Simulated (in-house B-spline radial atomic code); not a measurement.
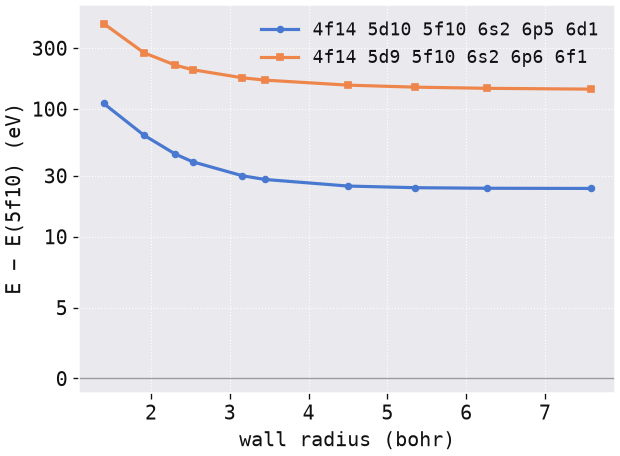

System: the Cf²⁺ ion, configuration [Rn] 5f10 (high spin). It is put inside a hard spherical wall of varying radius. Computed with an in-house B-spline radial code: scalar-relativistic (spin-free one-electron X2C) Hartree-Fock, spin-polarised, average of configuration, Fermi nucleus, hard spherical wall, basis-set limit. The plot shows the energy of other fillings against the starting one at the same radius, on a scale that is linear within ±10 eV and logarithmic beyond.

Which of the fillings is lower at each radius?

Against 5f10: 4f14 5d10 5f10 6s2 6p5 6d1 lies 23.9 eV above it at 7.58 bohr and never crosses it, ending at 110.5 eV at 1.4 bohr; 4f14 5d9 5f10 6s2 6p6 6f1 lies 143.1 eV above it at 7.58 bohr and never crosses it, ending at 466.9 eV at 1.4 bohr. At the tightest wall the lowest of the fillings run is 5f10; others weren't tried.

Run times: 30 timed runs behind this took 0.18 to 0.39 s of wall time each (median 0.27 s), on one thread (processor not recorded).
